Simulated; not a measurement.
**Nudged elastic band of WHClF5 (part 2 of 2)**

The same run, continued: WHClF5, multiplicity 2; UKS PBE/def2-SVP. It belongs to a series of runs on one base structure; here: band between the two ends.

Geometry of the input (Å):
```
W  -0.1346  -0.0356  -0.1426
H  0.9770  0.1676  2.8319
F  1.6303  0.1074  0.4516
F  -0.2342  1.8730  -0.2107
F  -1.9504  -0.1398  0.2141
F  0.0148  -1.9396  -0.0485
F  0.0113  -0.1088  -2.0013
Cl -0.3141  0.0758  2.6654
```

**What the program printed, continued**
```
NEB iter  47: max|band force component| = 2.216e-1 eV/Å  barrier→ = 0.0223 eV  barrier← = 0.0223 eV  CI = image 6  Δτ_max = 0.0581 Å  (297 SCF iters)
NEB iter  48: max|band force component| = 8.470e-2 eV/Å  barrier→ = 0.0224 eV  barrier← = 0.0223 eV  CI = image 6  Δτ_max = 0.1099 Å  (298 SCF iters)
NEB iter  49: max|band force component| = 5.752e-2 eV/Å  barrier→ = 0.0221 eV  barrier← = 0.0221 eV  CI = image 6  Δτ_max = 0.0297 Å  (305 SCF iters)
NEB iter  50: max|band force component| = 5.969e-2 eV/Å  barrier→ = 0.0220 eV  barrier← = 0.0220 eV  CI = image 6  Δτ_max = 0.0149 Å  (301 SCF iters)
NEB iter  51: max|band force component| = 3.453e-2 eV/Å  barrier→ = 0.0220 eV  barrier← = 0.0220 eV  CI = image 6  Δτ_max = 0.0149 Å  (279 SCF iters)
the calculation of the forces begins
reference -27924.29005868 eV, -1026.1987318930 hartree; 39, 38 occupied and 86, 87 virtual orbitals, 1300 factors
1300 factors; their error is unknown
mean field evaluation 4416: about -27924.2785 eV, gradient 5.0e-3 eV
mean field -27924.27854418 eV, -1026.1983087427 hartree, gradient 1.5e-5 eV, S^2 0.752289; 7 other end points of the search recorded, 0 dependent functions left out
the calculation of the forces begins
reference -27924.27861414 eV, -1026.1983113139 hartree; 39, 38 occupied and 86, 87 virtual orbitals, 1300 factors
NEB iter  52: max|band force component| = 2.644e-2 eV/Å  barrier→ = 0.0220 eV  barrier← = 0.0220 eV  CI = image 6  Δτ_max = 0.0000 Å  (1080 SCF iters)
```

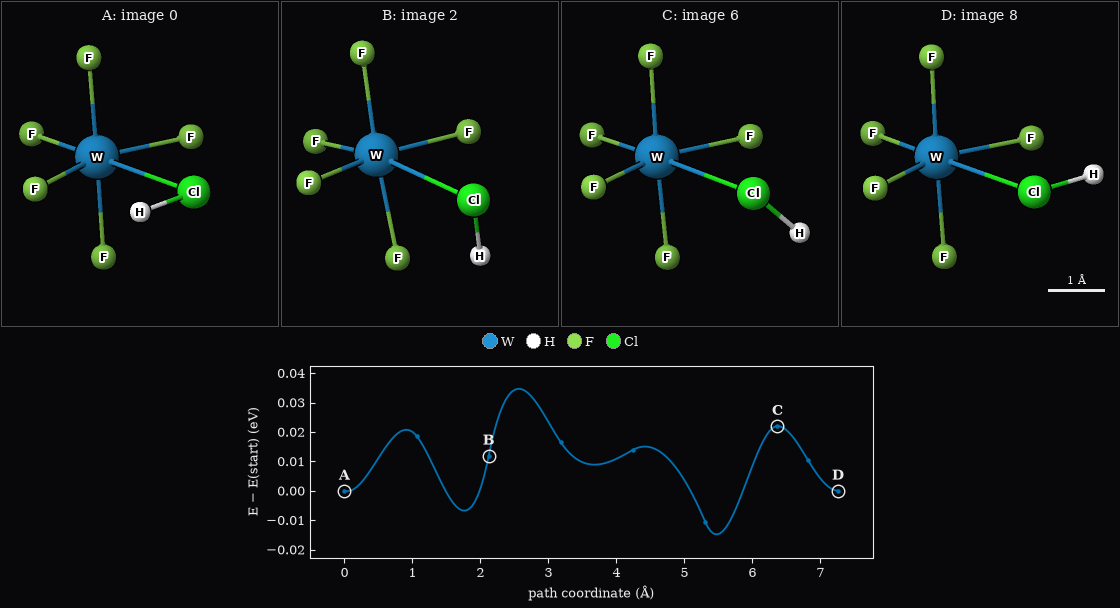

**Figure 1.** Images of the last band (counted from 0; ball-and-stick, seen at a tilt) above the energy along the path; the line is a cubic interpolation that uses the forces. The highest image is number 6, 0.022 eV above the start and 0.022 eV above the end (the climbing image); start and end have the same energy. The path is 7.26 Å long. The band converged in 52 iterations.

```
Total energy: -27924.27861414 eV, -1026.1983113139 hartree
Atom 0 at     0.059740    -0.127134    -0.140207 Å, force     0.000652    -0.000985     0.000120 eV/Å
Atom 1 at    -0.573989     0.811587     2.877523 Å, force    -0.001151     0.001175     0.000324 eV/Å
Atom 2 at     1.893147     0.040035     0.091179 Å, force    -0.000322    -0.000270    -0.000169 eV/Å
Atom 3 at    -0.133605     1.777820    -0.053449 Å, force    -0.000681     0.000114     0.000640 eV/Å
Atom 4 at    -1.681428    -0.293299     0.498854 Å, force     0.000384     0.000510     0.000001 eV/Å
Atom 5 at     0.207600    -2.032144    -0.159332 Å, force    -0.000138     0.001198    -0.000373 eV/Å
Atom 6 at    -0.140791    -0.118506    -1.994870 Å, force     0.000128    -0.000703    -0.000787 eV/Å
Atom 7 at     0.369325    -0.058359     2.640303 Å, force     0.001127    -0.001038     0.000244 eV/Å
Dipole moment:    -0.103519     0.199514     0.753444 e Å
this run last wrote the band of iteration 52 to [file]
```

**The last band as extended XYZ (Å, eV, eV/Å)**
```
8
Properties=species:S:1:pos:R:3:forces:R:3 image=0 energy=-27924.30056
W    -0.1346   -0.0356   -0.1426    0.0014   0.0034  -0.0178
H     0.9770    0.1676    2.8319   -0.0144  -0.0009  -0.0020
F     1.6303    0.1074    0.4516   -0.0030  -0.0036   0.0062
F    -0.2342    1.8730   -0.2107    0.0003  -0.0004  -0.0009
F    -1.9504   -0.1398    0.2141   -0.0003   0.0007   0.0027
F     0.0148   -1.9396   -0.0485    0.0043  -0.0033   0.0036
F     0.0113   -0.1088   -2.0013   -0.0037   0.0034   0.0084
Cl   -0.3141    0.0758    2.6654    0.0154   0.0008  -0.0002
8
Properties=species:S:1:pos:R:3:forces:R:3 image=1 energy=-27924.28190
W    -0.0820   -0.1364   -0.1293    0.0031  -0.0031   0.0024
H     0.5508    0.9386    2.8289   -0.0185   0.0122  -0.0100
F     1.7247   -0.1620    0.3164    0.0045  -0.0074  -0.0053
F    -0.0513    1.7752    0.0258    0.0056  -0.0028   0.0109
F    -1.8973   -0.1370    0.2587    0.0024  -0.0001   0.0051
F    -0.0703   -2.0457   -0.2010   -0.0023  -0.0013  -0.0054
F    -0.0606   -0.0608   -1.9932   -0.0024   0.0040   0.0020
Cl   -0.1140   -0.1719    2.6537    0.0077  -0.0016   0.0003
8
Properties=species:S:1:pos:R:3:forces:R:3 image=2 energy=-27924.28863
W     0.0338   -0.2163   -0.0550   -0.0237   0.0040   0.0056
H    -0.1947    1.1998    2.3840    0.1355  -0.0065   0.0528
F     1.8728   -0.2802    0.1873   -0.0275   0.0291   0.0714
F     0.0363    1.6756    0.3509   -0.0445   0.0265  -0.0717
F    -1.7631   -0.2501    0.4233   -0.0158  -0.0188  -0.0081
F    -0.0052   -2.1032   -0.3136    0.0088  -0.0070  -0.0167
F    -0.1122    0.0168   -1.9001    0.0156  -0.0087  -0.0147
Cl    0.1322   -0.0423    2.6832   -0.0484  -0.0186  -0.0188
8
Properties=species:S:1:pos:R:3:forces:R:3 image=3 energy=-27924.28413
W     0.0692   -0.1517   -0.1350   -0.0033   0.0010   0.0073
H    -0.5035    0.9762    2.7889    0.0435  -0.0165   0.0105
F     1.9707   -0.0305   -0.2830   -0.0028   0.0094   0.0043
F     0.0096    1.6507    0.3418   -0.0136  -0.0004  -0.0086
F    -1.8339   -0.2317    0.0579   -0.0125  -0.0015  -0.0250
F     0.2036   -1.9470    0.3084   -0.0039   0.0074   0.0135
F    -0.0782   -0.1250   -1.9945    0.0093  -0.0043  -0.0023
Cl    0.1625   -0.1409    2.6755   -0.0168   0.0048   0.0004
8
Properties=species:S:1:pos:R:3:forces:R:3 image=4 energy=-27924.28664
W    -0.0478   -0.1683   -0.1361    0.0062  -0.0104  -0.0005
H     0.3286    1.0945    2.7955   -0.0311  -0.0008   0.0014
F     1.8377    0.1435   -0.0220    0.0023  -0.0058  -0.0121
F    -0.3304    1.6196    0.3106    0.0101   0.0066   0.0034
F    -1.9411   -0.4167   -0.2166    0.0045   0.0059   0.0100
F     0.1922   -1.9419    0.3488    0.0015   0.0007   0.0014
F     0.0334   -0.1892   -1.9998   -0.0056   0.0024  -0.0014
Cl   -0.0728   -0.1414    2.6797    0.0119   0.0014  -0.0023
8
Properties=species:S:1:pos:R:3:forces:R:3 image=5 energy=-27924.31116
W    -0.0245   -0.2125   -0.0618    0.0103  -0.0072  -0.0064
H     0.0976    1.2290    2.4552   -0.0519  -0.0060   0.0099
F     1.8035   -0.1135    0.2630    0.0020  -0.0092   0.0070
F    -0.1450    1.6816    0.2955    0.0155   0.0095  -0.0215
F    -1.8316   -0.3854    0.3324    0.0143   0.0122   0.0316
F     0.1141   -2.1023   -0.2713   -0.0029  -0.0032  -0.0179
F    -0.0596   -0.0283   -1.9186   -0.0088  -0.0002   0.0000
Cl    0.0454   -0.0686    2.6656    0.0215   0.0040  -0.0028
8
Properties=species:S:1:pos:R:3:forces:R:3 image=6 energy=-27924.27854
W     0.0597   -0.1271   -0.1402    0.0007  -0.0010   0.0001
H    -0.5740    0.8116    2.8775   -0.0012   0.0012   0.0003
F     1.8931    0.0400    0.0912   -0.0003  -0.0003  -0.0002
F    -0.1336    1.7778   -0.0534   -0.0007   0.0001   0.0006
F    -1.6814   -0.2933    0.4989    0.0004   0.0005   0.0000
F     0.2076   -2.0321   -0.1593   -0.0001   0.0012  -0.0004
F    -0.1408   -0.1185   -1.9949    0.0001  -0.0007  -0.0008
Cl    0.3693   -0.0584    2.6403    0.0011  -0.0010   0.0002
8
Properties=species:S:1:pos:R:3:forces:R:3 image=7 energy=-27924.28999
W     0.0657   -0.0715   -0.1539    0.0016   0.0037  -0.0010
H    -0.7002    0.4047    2.9331   -0.0139  -0.0274   0.0018
F     1.9006    0.1295    0.0222    0.0020  -0.0005  -0.0021
F    -0.1711    1.8275   -0.1152    0.0049   0.0035  -0.0106
F    -1.6308   -0.2585    0.5980    0.0027   0.0096   0.0066
F     0.2440   -1.9745   -0.1505   -0.0035   0.0024   0.0063
F    -0.2210   -0.0971   -1.9972   -0.0022  -0.0044  -0.0003
Cl    0.5129    0.0399    2.6234    0.0083   0.0131  -0.0007
8
Properties=species:S:1:pos:R:3:forces:R:3 image=8 energy=-27924.30054
W     0.0583   -0.0232   -0.1559    0.0012   0.0083  -0.0046
H    -0.6808    0.0562    2.9387   -0.0101   0.0001   0.0021
F     1.9030    0.1063   -0.0330    0.0039  -0.0030  -0.0005
F    -0.0929    1.8817   -0.2265    0.0012   0.0033  -0.0001
F    -1.6184   -0.0929    0.6635   -0.0032  -0.0140  -0.0014
F     0.1638   -1.9300   -0.0539   -0.0080   0.0060   0.0017
F    -0.3117   -0.1292   -1.9816    0.0024  -0.0019   0.0057
Cl    0.5786    0.1311    2.6086    0.0127   0.0012  -0.0029
```

**Key numbers**

| quantity | value |
| --- | --- |
| outcome | converged |
| highest image above the start | 0.022 eV |
| highest image above the end | 0.022 eV |
| hardware | 4 threads of AMD EPYC (Zen 5), 32 GiB of memory available, shared host |
| wall time | 9.3 min (CPU time 35 min) |
| peak memory | 0.39 GiB |

**Notes**

Whether the highest image is a saddle point, and of what order, was not checked.
